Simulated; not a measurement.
**Single-point calculation, with input and output: MnAs**

- system: MnAs (4 atoms in the cell)
- method: DFT, PBEsol, plane waves, PAW, spin-polarised

The structure was built on a prototype by a generator; it need not be a known phase. Figures and captions count atoms from 1; the log counts them from 0 in places.

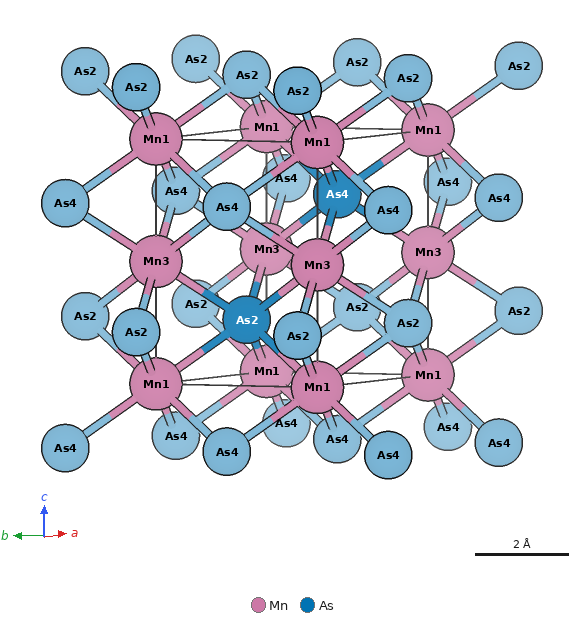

Figure 1. The structure (ball-and-stick view of the cell of the calculation, seen at an oblique angle; neighbours outside the cell are drawn fainter; atoms are numbered from 1 in the order of the input).

Summary:

- outcome: converged
- space group (tolerance 0.01 Å): P6₃/mmc (194)
- electrons treated: 60
- free energy: −17364.4465 eV
- Fermi energy: 15.534 eV
- gap on the k-point mesh: none (metallic)
- net moment of the cell: 4.95 μB
- integrated absolute moment: 5.47 μB
- pressure: 0.08 GPa
- largest force (length of the vector): under 0.001 eV/Å
- hardware: 2 threads of Arm Neoverse V1, 24 GiB of memory available, shared host
- wall time: 61 s (CPU time 2 min)
- peak memory: 1.2 GiB

Remarks:

Settings chosen away from the usual ones: scf.mixing.preconditioner set to local_kerker; scf.occupations.width set to 0.025 (from 0.1).

The input:
```yaml
crystal:
  lattice:
    - [3.5770241783, 0.0, 0.0]
    - [-1.7885120891, 3.0977938084, 0.0]
    - [0.0, 0.0, 5.3339875591]
  atoms:
    - { symbol: Mn, position: [0.0, 0.0, 0.0], spin: 2.68 }
    - { symbol: As, position: [0.3333333333, 0.6666666667, 0.25] }
    - { symbol: Mn, position: [0.0, 0.0, 0.5], spin: 2.68 }
    - { symbol: As, position: [0.6666666667, 0.3333333333, 0.75] }
basis:
  ecutwfc: 420
kpoints:
  mp_grid: { grid: [21, 21, 12] }
hamiltonian:
  xc: pbesol
scf:
  occupations: { method: gaussian, width: 0.025 }
  lower_state_search: "off"
  mixing: { preconditioner: local_kerker }
output:
  forces: true
  eigenvalues: true
  stress: true
magnetization:
  spin_polarized: true
```

Run as:
```bash
dft run input.yaml --threads 2 --pin off --max-ram 4096MiB --backend cpu --events-out ev --progress --plain --runs-dir out
```

The program's output:
```
Engine: dft, aarch64-unknown-linux-gnu
Pseudopotentials: kind: paw
Pseudopotential: Mn, paw, valence charge 15, recommended cutoff 420 eV (normal), Mn.paw
Pseudopotential: As, paw, valence charge 15, recommended cutoff 420 eV (normal), As.paw
Functional definition: PBEsol
  exchange = pbesol_x
  correlation = pbesol_c
Crystal: 4 atoms, lattice volume = 59.105 Å³
Basis set: ecut = 420 eV, 1139 PW (Γ), exchange–correlation on 48×48×72 points (8 copies of the dense FFT grid, shifted against one another)
Bands: 40, of which v1, the nominal top of the filled ones, is band 30 counted from 1 (29 counted from 0)
Symmetry: 24 space group operations
Space group: P63/mmc (ITA 194), of the structure as read, at distance tolerance 3.9e-5 Å
Magnetic group: BNS 194.263 (UNI 1493), of the structure as read, at distance tolerance 3.9e-5 Å
k-points: 336 of 5292
Non-local potential: Mn, projectors of the file, l = 0: 3, l = 1: 2, l = 2: 3, l = 3: 1
Non-local potential: As, projectors of the file, l = 0: 2, l = 1: 2, l = 2: 3, l = 3: 1
PAW form: soft (Blöchl's): semilocal exchange-correlation on the pseudo side does not see the compensation charge
PAW frozen core: Mn, regenerated for the run's functional, and the local potential with it (the file was generated under x = pbe(κ = 0.804, μ = 0.2195149727645171), c = pbe(β = 0.06672455060314922))
PAW frozen core: As, regenerated for the run's functional, and the local potential with it (the file was generated under x = pbe(κ = 0.804, μ = 0.2195149727645171), c = pbe(β = 0.06672455060314922))
PAW one-centre angular grid: Mn, 590 points (default); XC on 64 Gauss nodes
PAW one-centre angular grid: As, 590 points (default); XC on 64 Gauss nodes
Initial density: superposition of atomic densities (chi_scale 0.1, normalization cell)
Starting moments: Σ|m| = 5.36 μB on 2 of 4 sites
Initial wavefunctions: pseudopotential atomic-orbital guess
Functional: x = pbesol(κ = 0.804, μ = 0.12345679012345678), c = pbesol(β = 0.046)
spin=Collinear: local-Kerker preconditioning applied to the charge; magnetization (m = ρ↑ − ρ↓) channel mixes plain (no charge-response kernel on spin).
SCF iter   1: F=—  HF=-17364.571150 eV  |F-HF|=—  |Δ(HF+E_count)|=         —  Δρ=3.36e-2 (↑2.78e-2 ↓3.36e-2)  dr2=2.30e0  dr2_m=1.57e-1  M=4.690 μB ∫|m|=5.083 μB  β_m=1.00  ethr=3.10e-3  ⟨swp⟩=5.3  Hψ=90999  notcnv=0  defer=1
SCF iter   2: F=—  HF=-17364.576332 eV  |F-HF|=—  |Δ(HF+E_count)|=   5.18e-3  Δρ=1.46e-2 (↑1.46e-2 ↓1.42e-2)  dr2=4.27e-1  dr2_m=1.28e-2  M=4.760 μB ∫|m|=5.263 μB  β_m=1.00  ethr=3.10e-3  ⟨swp⟩=2.1  Hψ=37071  notcnv=0  defer=2139
SCF iter   3: F=—  HF=-17364.476789 eV  |F-HF|=—  |Δ(HF+E_count)|=   9.95e-2  Δρ=8.91e-3 (↑8.91e-3 ↓8.73e-3)  dr2=1.87e-1  dr2_m=3.13e-3  M=4.820 μB ∫|m|=5.343 μB  β_m=1.00  ethr=7.12e-4  ⟨swp⟩=2.1  Hψ=29403  notcnv=0  defer=2139
SCF iter   4: F=—  HF=-17364.423768 eV  |F-HF|=—  |Δ(HF+E_count)|=   5.30e-2  Δρ=2.78e-3 (↑2.49e-3 ↓2.78e-3)  dr2=5.21e-3  dr2_m=1.49e-3  M=4.866 μB ∫|m|=5.395 μB  β_m=1.00  ethr=3.12e-4  ⟨swp⟩=2.8  Hψ=41800  notcnv=0  defer=2139
SCF iter   5: F=—  HF=-17364.430210 eV  |F-HF|=—  |Δ(HF+E_count)|=   6.44e-3  Δρ=1.49e-3 (↑1.10e-3 ↓1.49e-3)  dr2=2.37e-3  dr2_m=1.99e-4  M=4.890 μB ∫|m|=5.417 μB  β_m=1.00  ethr=8.68e-6  ⟨swp⟩=2.5  Hψ=42783  notcnv=0  defer=2151
SCF iter   6: F=—  HF=-17364.436613 eV  |F-HF|=—  |Δ(HF+E_count)|=   6.40e-3  Δρ=6.46e-4 (↑6.16e-4 ↓6.46e-4)  dr2=1.44e-4  dr2_m=9.46e-5  M=4.904 μB ∫|m|=5.430 μB  β_m=0.30  ethr=3.95e-6  ⟨swp⟩=2.5  Hψ=42826  notcnv=0  defer=2151
Mixer restart at iter 6: flushing history
spin-set hold released at iteration 6 (site moments contracting): the magnetisation degrees of freedom join the quasi-Newton model from the next iteration; the mixer history was flushed
SCF iter   7: F=—  HF=-17364.441372 eV  |F-HF|=—  |Δ(HF+E_count)|=   4.76e-3  Δρ=6.36e-4 (↑5.97e-4 ↓6.36e-4)  dr2=9.53e-5  dr2_m=1.26e-4  M=4.910 μB ∫|m|=5.434 μB  β_m=0.65  ethr=2.40e-7  ⟨swp⟩=2.0  Hψ=44868  notcnv=0  defer=2151
SCF iter   8: F=—  HF=-17364.446456 eV  |F-HF|=—  |Δ(HF+E_count)|=   5.08e-3  Δρ=4.79e-4 (↑4.36e-4 ↓4.79e-4)  dr2=1.43e-5  dr2_m=1.03e-4  M=4.933 μB ∫|m|=5.452 μB  β_m=0.82  ethr=1.59e-7  ⟨swp⟩=2.0  Hψ=50421  notcnv=0  defer=2149
SCF iter   9: F=—  HF=-17364.446516 eV  |F-HF|=—  |Δ(HF+E_count)|=   5.96e-5  Δρ=2.94e-4 (↑2.94e-4 ↓2.21e-4)  dr2=7.15e-6  dr2_m=3.37e-5  M=4.943 μB ∫|m|=5.461 μB  β_m=0.91  ethr=2.38e-8  ⟨swp⟩=2.0  Hψ=44629  notcnv=0  defer=2146
SCF iter  10: F=—  HF=-17364.446517 eV  |F-HF|=—  |Δ(HF+E_count)|=   1.55e-6  Δρ=9.81e-5 (↑2.39e-5 ↓9.81e-5)  dr2=4.19e-6  dr2_m=1.41e-6  M=4.949 μB ∫|m|=5.468 μB  β_m=0.95  ethr=1.19e-8  ⟨swp⟩=2.1  Hψ=45172  notcnv=0  defer=2146
SCF iter  11: F=—  HF=-17364.446519 eV  |F-HF|=—  |Δ(HF+E_count)|=   1.56e-6  Δρ=1.12e-4 (↑1.12e-4 ↓4.61e-5)  dr2=1.22e-5  dr2_m=6.97e-7  M=4.950 μB ∫|m|=5.469 μB  β_m=0.95  ethr=6.98e-9  ⟨swp⟩=2.0  Hψ=44403  notcnv=0  defer=2146
SCF iter  12: F=—  HF=-17364.446517 eV  |F-HF|=—  |Δ(HF+E_count)|=   1.44e-6  Δρ=3.14e-5 (↑1.15e-5 ↓3.14e-5)  dr2=8.61e-7  dr2_m=8.04e-8  M=4.951 μB ∫|m|=5.470 μB  β_m=0.90  ethr=6.98e-9  ⟨swp⟩=2.0  Hψ=43673  notcnv=0  defer=2145
SCF iter  13: F=-17364.446517 eV  HF=-17364.446517 eV  |F-HF|=4.55e-9  |Δ(HF+E_count)|=   1.58e-7  Δρ=5.61e-6 (↑3.03e-6 ↓5.61e-6)  dr2=4.31e-9  dr2_m=8.98e-9  M=4.951 μB ∫|m|=5.470 μB  ethr=1.67e-10  ⟨swp⟩=8.0  Hψ=124176  notcnv=0
SCF 1 converged in 13 iterations: F = -17364.446517 eV  dr2 = 4.31e-9
  greatest PAW one-centre occupation: 1.002 electrons in one spin orbital (limit 2), on the Mn atom at site 2 (counted from 0), in its partial waves of l = 1
```

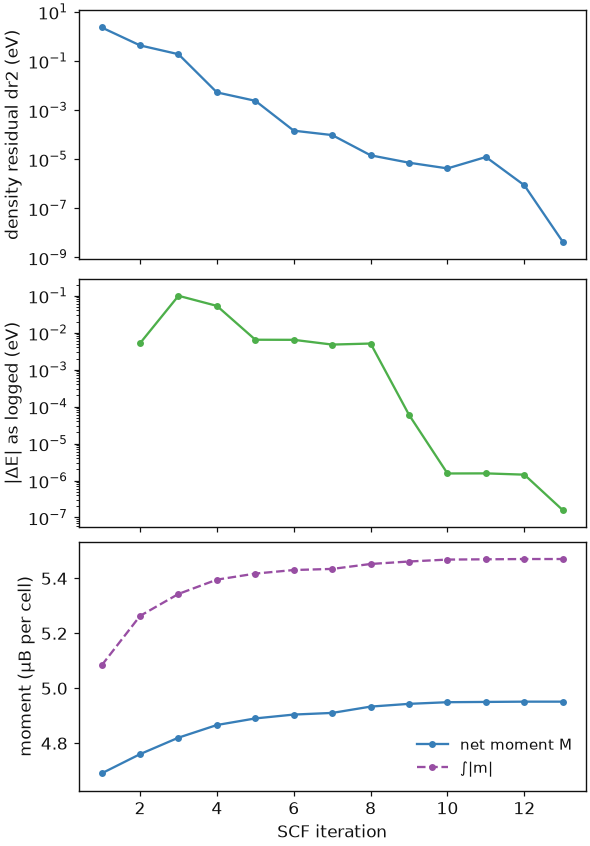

Figure 2. Convergence of the self-consistent field: density residual dr2, size of the energy change and magnetic moment against the SCF iteration. The residual comes down, with one marked jump up, by a factor of about 3, at step 11. The net moment goes from 4.7 to 5.0 μB per cell.

```
SCF converged after 13 iterations
Magnetization: 4.9510 μB (32.4755 up, 27.5245 down)
Absolute magnetization: 5.4653 μB (∫|ρ↑−ρ↓|, with the PAW one-centre terms)
Spin contamination: 0.1341 ħ² per cell (⟨S²⟩ above its minimum at these occupations)
Per-site moments (μB) at R_I (Å): [(2.4430926907123705, 1.0140495097771585), (-0.07888921205852938, 1.0140495097771585), (2.443092690712369, 1.0140495097771585), (-0.07888921205852911, 1.0140495097771585)]
Free energy (F): -17364.446517 eV
Harris-Foulkes:  -17364.446517 eV  (|F-HF|=4.55e-9)
Internal energy: -17364.445532 eV  (E = F + TS)
E sigma→0 (E₀):  -17364.446024 eV
Entropy (-TS):   -0.000986 eV (-0.246 meV/atom)
Fermi energy:    15.534284 eV
--- Per-component energies (eV) ---
  E_band       = -783.862642
  E_kinetic    = 825.042724
  E_local      = -6622.121726  (includes V_loc(G=0)·N_el)
  E_nonlocal   = -844.725310
  E_hartree    = 3226.504940
  E_xc         = -386.240911
  E_vxc        = -452.975117  (∫ρ·V_xc dr)
  E_paw        = -6132.160886  (= ΣΔE_a)
  E_vpaw       = -142.094336  (= ΣTr[D̂ρ^β])
  E_aug_tail   = -0.000000  (compensation charges beyond the density's cutoff)
  E_ewald      = -7433.016521
  E_core_change = 2.272158  (= ΣΔE_core)
  E_smearing   = -0.000986  (= −TS)
  E_closure    = -0.000000  (closes the sum)
  Σ components = -17364.446517   (vs F -17364.446517, Δ=0.00e0)
--- Forces (eV/Å), atoms counted from 1 ---
  atom   1  Mn    -0.00000000     0.00000000    -0.00000000
  atom   2  As    -0.00000000    -0.00000000     0.00000000
  atom   3  Mn    -0.00000000    -0.00000000     0.00000000
  atom   4  As     0.00000000     0.00000000     0.00000000
  max |Σ_I F_I| component: 7.89e-31 eV/Å
--- Stress (GPa, compression-positive) ---
        0.013738       0.000000       0.000000
        0.000000       0.013738       0.000000
        0.000000       0.000000       0.214321
  P = ⅓ Tr σ = 0.0806 GPa (0.806 kbar)
--- Band table (eV; the first three rows and the last of 672) ---
  k-point 0 ↑: bands = ["-64.8066", "-64.7851", "-33.7735", "-33.7735", "-33.7523", "-33.7523", "-33.6559", "-33.4531", "-20.3354", "-20.3354", "-20.3231", "-20.3231", "-20.3198", "-20.3185", "-20.3108", "-20.3108", "-20.3079", "-20.3079", "1.4267", "4.6975", "8.4422", "11.0222", "11.0222", "12.0147", "12.6860", "12.6860", "13.0636", "13.0636", "14.2336", "14.2336", "15.9932", "16.2422", "16.2422", "17.6254", "19.2172", "19.2172", "19.4855", "22.4023", "22.6826", "22.6826"]
  k-point 1 ↑: bands = ["-64.8062", "-64.7855", "-33.7731", "-33.7731", "-33.7527", "-33.7527", "-33.6524", "-33.4566", "-20.3352", "-20.3352", "-20.3233", "-20.3233", "-20.3198", "-20.3185", "-20.3108", "-20.3108", "-20.3079", "-20.3079", "1.4600", "4.5722", "8.6079", "11.0473", "11.0473", "12.0300", "12.7032", "12.7032", "13.0158", "13.0158", "14.1624", "14.1624", "15.9283", "16.3558", "16.3558", "17.4363", "19.1936", "19.1936", "19.5647", "22.5488", "22.6898", "22.6898"]
  k-point 2 ↑: bands = ["-64.8051", "-64.7866", "-33.7720", "-33.7720", "-33.7537", "-33.7537", "-33.6424", "-33.4668", "-20.3346", "-20.3346", "-20.3239", "-20.3239", "-20.3197", "-20.3186", "-20.3106", "-20.3106", "-20.3080", "-20.3080", "1.5599", "4.2528", "9.0455", "11.1220", "11.1220", "12.0684", "12.7540", "12.7540", "12.8771", "12.8771", "13.9939", "13.9939", "15.7539", "16.6466", "16.6466", "16.9532", "19.1207", "19.1207", "19.7889", "22.7163", "22.7163", "22.8656"]
  k-point 335 ↓: bands = ["-62.1125", "-62.1125", "-31.0730", "-31.0730", "-31.0714", "-31.0714", "-31.0710", "-31.0710", "-20.3468", "-20.3468", "-20.3455", "-20.3455", "-20.3347", "-20.3347", "-20.3249", "-20.3249", "-20.3239", "-20.3239", "4.4090", "4.4090", "9.8799", "9.8799", "10.7455", "10.7455", "13.0133", "13.0133", "15.6284", "15.6284", "15.7084", "15.7084", "16.6034", "16.6034", "16.8982", "16.8982", "20.1456", "20.1456", "22.5001", "22.5001", "24.3333", "24.3333"]
```

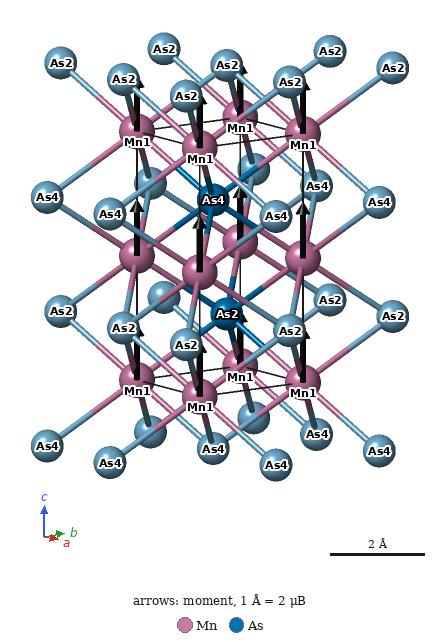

Figure 3. Magnetic moments of the sites as black arrows (ball-and-stick view of the cell of the calculation, seen slightly off an axis; neighbours outside the cell are drawn fainter; atoms are numbered from 1 in the order of the input); small moments hardly show. The run is collinear, so the axis drawn is arbitrary. Site moments: Mn1, Mn3 (2.44 μB); As2, As4 (−0.08 μB). They are counted near the atoms and needn't add up to the moment of the cell.

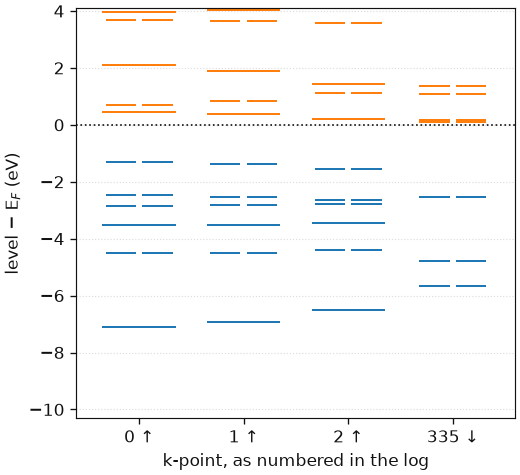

Figure 4. Kohn–Sham levels near the Fermi level (dotted) at the few k-points that the log prints; levels within 0.02 eV of each other stand side by side. The system is metallic on the full mesh.
